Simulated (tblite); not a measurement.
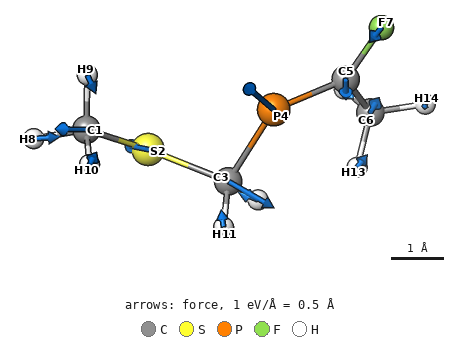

Starting geometry of C₄H₈FPS with the computed forces as blue arrows. Style: ball-and-stick. Shown at a tilt.

Method: GFN2-xTB geometry optimisation, gas phase in tblite 0.8.0. 

Is this structure relaxed? If not, where do the atoms go?

It isn't relaxed: the largest force vector, on the P atom, is 3.10 eV/Å. The final displacements have little in common with the starting forces (cosine between the two patterns 0.15). The largest move after the best rigid fit is that of an H atom, 1.38 Å. Largest moves by element: H 1.38 Å, P 0.68 Å, C 0.61 Å, S 0.55 Å, F 0.33 Å. Some distances before and after: C–S 1.772 → 1.826 Å, C–H 1.122 → 1.089 Å, C–S 1.790 → 1.810 Å, C–P 1.667 → 1.682 Å. Bond angles that change, for instance: C–P–C 118.3° → 99.8°, C–S–C 116.4° → 98.9°, P–C–C 117.4° → 131.9°. Groups turn about C–P by about 45°, C–C by about 40°, C–S by about 30°. Over 141 geometry steps the energy falls by 23.7 kcal/mol. The run took 1.5 s on 1 thread of Arm Neoverse N1, with other jobs on the host.
